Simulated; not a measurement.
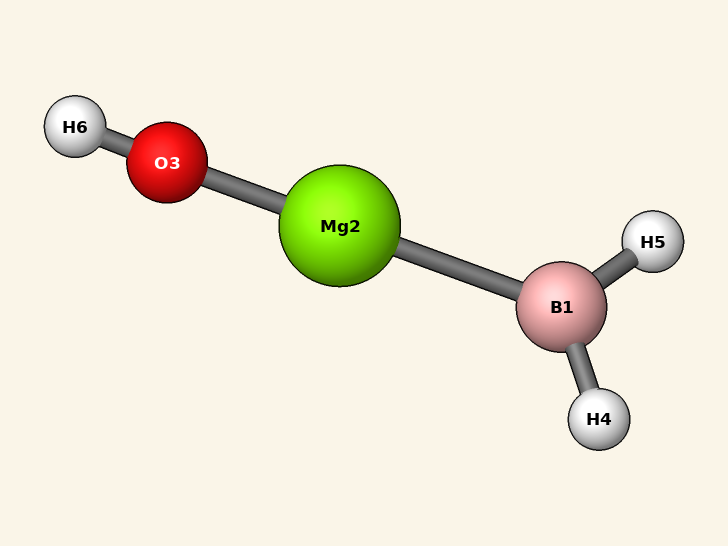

The questions are on Mulliken charges. The geometry was computed by an optimisation with PBE0-D4/def2-TZVP. No frequency run is at hand to confirm it as a minimum. Level of theory: RKS PBE0-D4/def2-TZVP.

Give the Mulliken charges atom by atom.

```json
{"atom": "B1", "value (e)": "−0.11"}
{"atom": "Mg2", "value (e)": "0.54"}
{"atom": "O3", "value (e)": "−0.79"}
{"atom": "H4", "value (e)": "0.03"}
{"atom": "H5", "value (e)": "0.03"}
{"atom": "H6", "value (e)": "0.29"}
```

Mulliken values depend strongly on the basis set and can even reverse the polarity of a bond.

Time and hardware: the PBE0-D4/def2-TZVP relaxation behind this (6 atoms in its input) took 9 s on 2 threads of Arm Neoverse V2. The host was shared, so the time is rough. The program was a development build.
